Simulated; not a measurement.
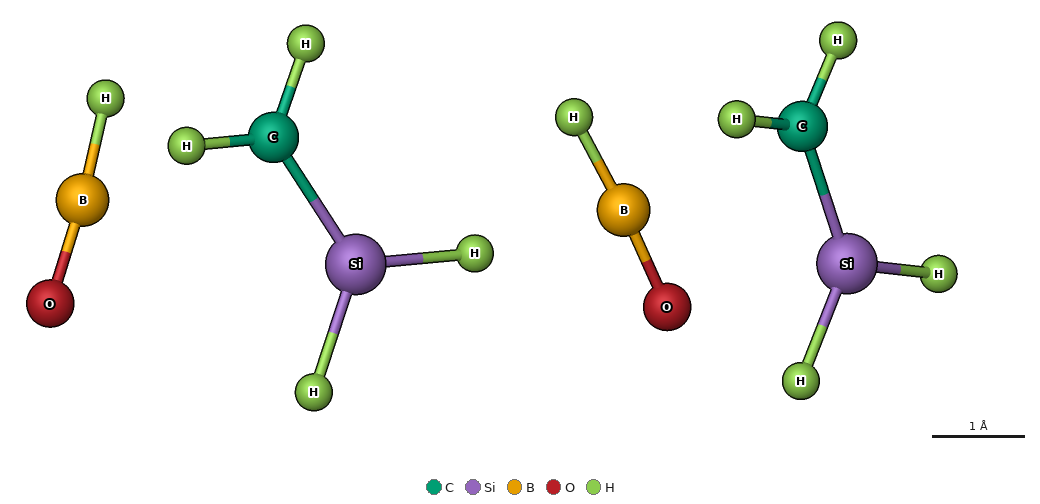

Two geometries of CH₅BOSi, drawn at one scale. One is the start of a relaxation, the other its converged end. The picture is a ball-and-stick view, seen at a tilt.

Computed with an electronic-structure code, RKS PBE0-D4/def2-TZVP. (force threshold 0.005 eV/Å; at most 200 steps)

Which of the two is the end point?

Answer. The right one is the relaxed one. The O atom moves most after the best rigid fit: 1.27 Å. Largest moves by element: O 1.27 Å, H 0.76 Å, Si 0.31 Å, B 0.28 Å, C 0.20 Å. Near-neighbour distances that change, for instance: C–Si 1.724 → 1.701 Å, H–Si 1.496 → 1.476 Å, B–H 1.192 → 1.172 Å, C–H 1.102 → 1.084 Å. The energy falls by 7.48 kJ/mol in 23 accepted moves (28 points after the start). Largest force component: 0.87 eV/Å at the start, 0.0035 eV/Å at the end. The line search rejected the trial steps at points 2, 7, 8, 20, 27 of the run, counted from 0.

Limits of the set-up: the start holds two separate molecules, 3.1 Å apart at their closest, whose relative position is a soft coordinate.

Run time: the PBE0-D4/def2-TZVP run behind this (9 atoms in its input) took 1.8 min of wall time on 2 threads of Arm Neoverse V1. Command: `dft run in.yaml --threads 2 --pin off --events-out ev --progress --plain --max-ram 4352MiB`. The host was shared, and the program was a development build.
